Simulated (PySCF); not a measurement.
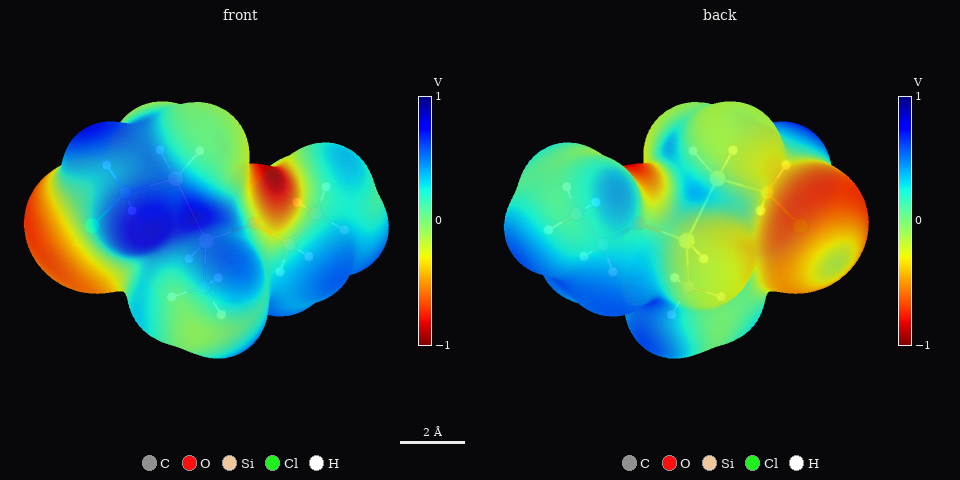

Figure 1: C₄H₁₃ClOSi₂. The molecular electrostatic potential painted on the density surface at 0.001 e/bohr³, seen from the front and from behind; red is negative and blue positive.

Geometry: GFN2-xTB.

Method: PySCF, PBE0/pcSseg-1, SCF density, gas phase, non-relativistic.

Input

```
{"job": {"kind": "nmr", "xc": "PBE0", "basis": "pcSseg-1"}, "charge": 0, "multiplicity": 1}
C      3.402416     0.994668    -0.145368
C      2.449923    -0.093799     0.325094
O      1.125367     0.337381     0.173375
Si    -0.204936    -0.504285    -0.237189
C     -0.612641    -1.897564     1.006961
Si    -1.716388     1.233091    -0.259340
C     -3.476723     0.502188    -0.044334
Cl    -3.725111    -0.750927    -1.288825
H      3.239224     1.903960     0.426818
H      3.224579     1.210967    -1.195596
H      4.431298     0.670856    -0.015907
H      2.616100    -1.011297    -0.249787
H      2.622787    -0.319614     1.384547
H      0.032695    -1.192468    -1.524019
H     -0.736790    -1.509023     2.015909
H      0.174135    -2.648782     1.044914
H     -1.532929    -2.407878     0.738261
H     -1.784111     1.980498    -1.523648
H     -1.641613     2.261855     0.794799
H     -4.261034     1.239535    -0.188331
H     -3.635168     0.017583     0.915897
```

Launched as:

```sh
OMP_NUM_THREADS=1 python probes_run.py task.json out
```

Which sites attract a positive test charge, and which a negative one?

A positive charge is drawn to the negative regions and a negative charge to the positive ones. The most negative region (about −0.9 V) lies over O3, the most positive (about +0.8 V) over Si6 and H21.

Cost: the PBE0/pcSseg-1 NMR shielding run behind this (21 atoms in its input) needed 99 s of wall time on one thread of Arm Neoverse N1, with a peak memory of 1.1 GiB. The host was shared with other jobs.
